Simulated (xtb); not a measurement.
# C2H9GeSi (SMILES C[SiH2][CH][GeH3]) at GFN1-xTB

We compute an optimisation with harmonic vibrations of C2H9GeSi. 

The calculation is run with xtb 6.7.1.

10 further runs of the same task are left out: 10 set aside as unsound or not needed.

## (1) Starting point

C2H9GeSi: 13 atoms, total charge 0, spin state doublet. SMILES: `C[SiH2][CH][GeH3]`. Geometry: a GFN2-xTB relaxation, a rough one for these elements and not checked as a minimum. This is one conformer, not always the lowest. The run starts from this shape.

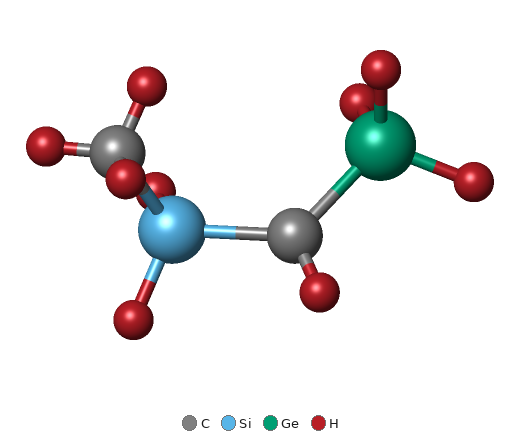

Viewed from a chosen angle; carbon grey, silicon blue, germanium teal, hydrogen red.

## (2) An optimisation with harmonic vibrations at GFN1-xTB

.CHRG

```
0
```

.UHF

```
1
```

mol.xyz

```xyz
13

C     -1.45058     0.05503     1.46583
Si    -0.02465    -1.02602     0.80456
C      1.17338     0.04435    -0.13363
Ge     0.91234     0.70598    -1.91100
H     -1.08670     0.80797     2.15888
H     -1.95761     0.56801     0.65367
H     -2.18218    -0.55301     1.98840
H     -0.59330    -2.04804    -0.08583
H      0.67356    -1.66034     1.93156
H      2.05564     0.39048     0.38628
H      0.25440    -0.31328    -2.78366
H      2.20724     1.11535    -2.54266
H      0.01846     1.91352    -1.93240
```

On the command line:

```console
$ xtb --ohess vtight --gfn 1 -P 1 -- mol.xyz > mol.out
```

Output:

```text
* xtb version 6.7.1
[...]
          :  # basis functions                  46          :
[...]
          :  # electrons                        25          :
[...]
          :  Hamiltonian                  GFN1-xTB          :
[...]
          :  net charge                          0          :
          :  unpaired electrons                  1          :
[...]
   *** convergence criteria satisfied after 12 iterations ***
[...]
   *** GEOMETRY OPTIMIZATION CONVERGED AFTER 68 ITERATIONS ***
[...]
   *** convergence criteria satisfied after 3 iterations ***
[...]
         ::                     SUMMARY                     ::
         :::::::::::::::::::::::::::::::::::::::::::::::::::::
         :: total energy             -12.523985343284 Eh    ::
         :: gradient norm              0.000022837929 Eh/a0 ::
         :: HOMO-LUMO gap              4.484323110866 eV    ::
         ::.................................................::
         :: SCC energy               -12.661812161636 Eh    ::
         :: -> electrostatic           0.019492881370 Eh    ::
         :: repulsion energy           0.142212350705 Eh    ::
         :: dispersion energy         -0.004385532353 Eh    ::
         :: halogen bond corr.         0.000000000000 Eh    ::
         :: add. restraining           0.000000000000 Eh    ::
         :: total charge              -0.000000000000 e     ::
         :::::::::::::::::::::::::::::::::::::::::::::::::::::
[...]
        13        1.0000           -0.4000772             -10.8867 (HOMO)
        14                         -0.2352813              -6.4023 (LUMO)
[...]
     #   Z sym  total        # sym  WBO       # sym  WBO       # sym  WBO
 ---------------------------------------------------------------------------
     1   6 C    3.957 --     2 Si   1.040     6 H    0.939     5 H    0.939
                             7 H    0.933
     2  14 Si   4.381 --     3 C    1.188     1 C    1.040     8 H    0.907
                             9 H    0.906     4 Ge   0.128
     3   6 C    3.475 --     2 Si   1.188     4 Ge   1.135    10 H    0.913
     4  32 Ge   4.089 --     3 C    1.135    11 H    0.921    12 H    0.904
                            13 H    0.904     2 Si   0.128
     5   1 H    0.999 --     1 C    0.939
     6   1 H    0.999 --     1 C    0.939
     7   1 H    0.996 --     1 C    0.933
     8   1 H    0.991 --     2 Si   0.907
     9   1 H    0.992 --     2 Si   0.906
    10   1 H    0.997 --     3 C    0.913
[...]
 projected vibrational frequencies (cm⁻¹)
eigval :       -0.00    -0.00     0.00     0.00     0.00     0.00
eigval :       37.10    83.78   115.50   156.80   174.02   414.56
eigval :      424.25   464.65   501.74   540.41   615.36   653.37
eigval :      677.36   754.00   756.35   778.88   838.71   843.96
eigval :      848.26   850.79   980.28  1305.90  1426.10  1431.95
eigval :     2140.80  2141.46  2158.03  2162.60  2192.23  2930.05
eigval :     2953.50  2985.45  2989.15
 reduced masses (amu)
[...]
         ::                  THERMODYNAMIC                  ::
         :::::::::::::::::::::::::::::::::::::::::::::::::::::
         :: total free energy         -12.470145511379 Eh   ::
         ::.................................................::
         :: total energy              -12.523985343284 Eh   ::
         :: zero point energy           0.087316146828 Eh   ::
         :: G(RRHO) w/o ZPVE           -0.033476314923 Eh   ::
         :: G(RRHO) contrib.            0.053839831905 Eh   ::
         :::::::::::::::::::::::::::::::::::::::::::::::::::::
[...]
          | TOTAL ENERGY              -12.523985343284 Eh   |
          | TOTAL ENTHALPY            -12.427065477269 Eh   |
          | TOTAL FREE ENERGY         -12.470145511379 Eh   |
          | GRADIENT NORM               0.000022838071 Eh/α |
[...]
```

Standard error:

```text
normal termination of xtb
```

Wall time 3.3 s (1 thread of Intel Xeon Platinum 8259CL at 2.50GHz (Skylake/Cascade Lake), shared host).

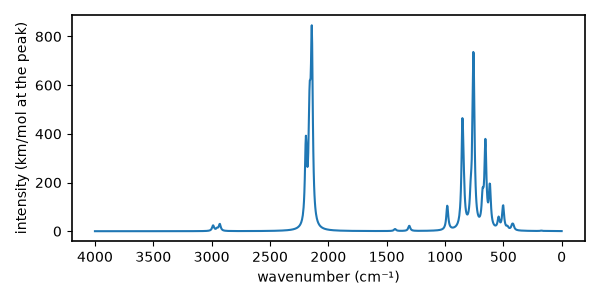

Harmonic infrared spectrum, unscaled, lines broadened by 10 cm⁻¹.

## (3) What came out

Level: GFN1-xTB.

```
                   quantity          value
    total energy at the end   -12.52399 Eh
              dipole moment         1.90 D
HOMO energy (partly filled)      -10.89 eV
                LUMO energy       -6.40 eV
          dispersion energy  -11.51 kJ/mol
 lowest harmonic wavenumber        37 cm⁻¹
highest harmonic wavenumber      2989 cm⁻¹
          zero-point energy   229.2 kJ/mol
```

What this shows: At the final geometry: Bond lengths: C1–Si2 1.905 Å, Si2–C3 1.853 Å, C3–Ge4 1.925 Å, C1–H5 1.096 Å, C1–H6 1.096 Å, C1–H7 1.097 Å, Si2–H8 1.459 Å, Si2–H9 1.457 Å, C3–H10 1.096 Å, Ge4–H11 1.489 Å, Ge4–H12 1.493 Å, Ge4–H13 1.493 Å. Some angles: C1–Si2–C3 112.9°, Si2–C3–Ge4 129.7°, C1–Si2–H8 109.1°, C1–Si2–H9 107.4°, C3–Si2–H8 109.8°, C3–Si2–H9 108.6°, Si2–C1–H5 113.3°, Si2–C1–H6 113.5°, Si2–C1–H7 110.8°, Si2–C3–H10 118.7°. All 33 modes are real, so the shape is a minimum at this level.
